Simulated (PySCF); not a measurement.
## Electronic structure of C₇H₅Cl₃Hf (Hf(C5H4CCH)Cl3) in real space

Input file:

```
{"job": {"kind": "uv", "xc": "B3LYP", "basis": "def2-SVPD", "ip": true, "nstates": 10}, "charge": 0, "multiplicity": 1}
Hf    -0.147170     0.476483    -1.464304
C      0.233183    -0.566053     0.777050
C      0.863529    -1.840155     0.789735
C      1.397000    -2.928851     0.795385
C     -1.170036    -0.321918     0.671694
C     -1.367731     1.074786     0.637367
C     -0.098839     1.705564     0.717591
C      0.888802     0.701168     0.804440
H      1.870840    -3.893464     0.796059
H     -1.936993    -1.092169     0.615990
H     -2.326855     1.582369     0.542012
H      0.081396     2.779926     0.693220
H      1.965730     0.847861     0.867623
Cl     2.072917     0.483085    -2.245615
Cl    -1.169946     2.337062    -2.473074
Cl    -1.190157    -1.379633    -2.458754
```

Command:

```sh
OMP_NUM_THREADS=1 python probes_run.py task.json out
```

Geometry: PBE0-D3(BJ)/def2-SVP; core potentials replace the inner electrons of Hf.

Theory: B3LYP/def2-SVPD, SCF density, gas phase, scalar-relativistic core potentials on the heavy atoms (PySCF).

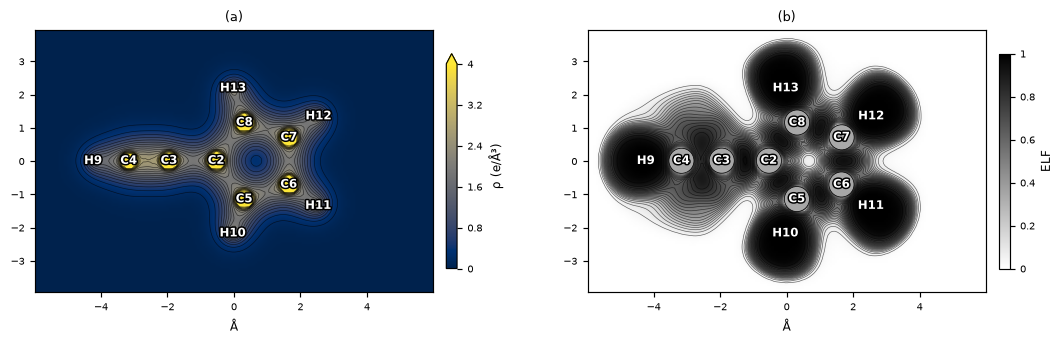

Figure 1. (a) electron density; (b) electron localisation function on the plane of atoms C5, C6 and H11. Grey discs cover the atomic cores in the ELF map.

Q: Describe what can be read from this map.

A: The plane passes through C and H nuclei.
C–C (1.21 Å): the density is about 2.7 e/Å³ at the midpoint; the ELF peaks at about 0.85 between the atoms: a short, multiple covalent bond.
C–H (1.07 Å): the density is about 2 e/Å³ at the midpoint; the ELF climbs to about 1 towards the hydrogen, as it does in any bond to H: an ordinary covalent bond to hydrogen.

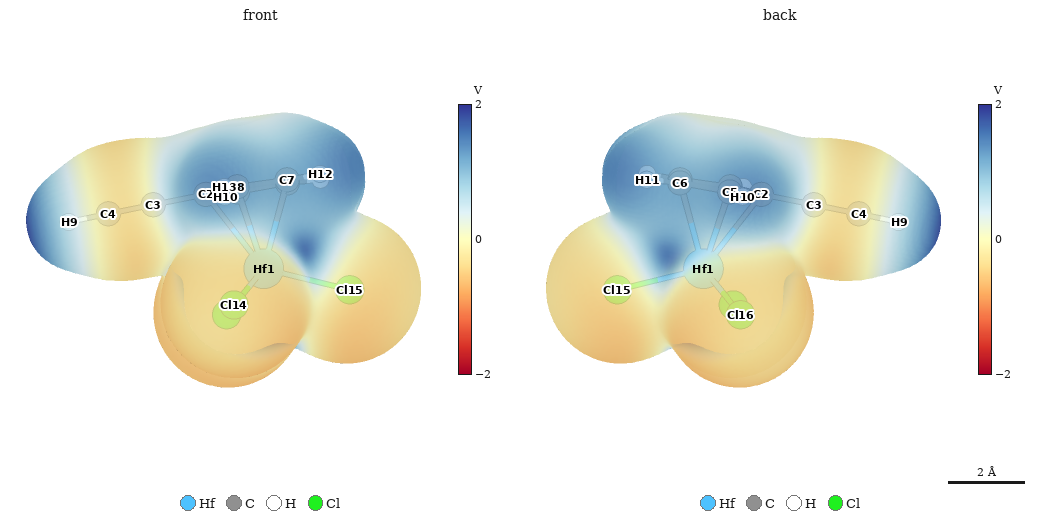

Figure 2. The molecular electrostatic potential painted on the density surface at 0.002 e/bohr³, seen from the front and from behind; red is negative and blue positive.

Q: Describe the electrostatic potential map.

A: The most negative region (about −0.6 V, or −14 kcal/mol for a unit charge) lies over Cl14, Cl15 and Cl16, the most positive (about +1.8 V, or +42 kcal/mol for a unit charge) over Hf1 and H9.

Cost: the TDDFT B3LYP/def2-SVPD run behind this (16 atoms in its input) took 18 min (wall time) on one thread of AMD EPYC, with a peak memory of 1.6 GiB. The host was shared, so the time is rough.
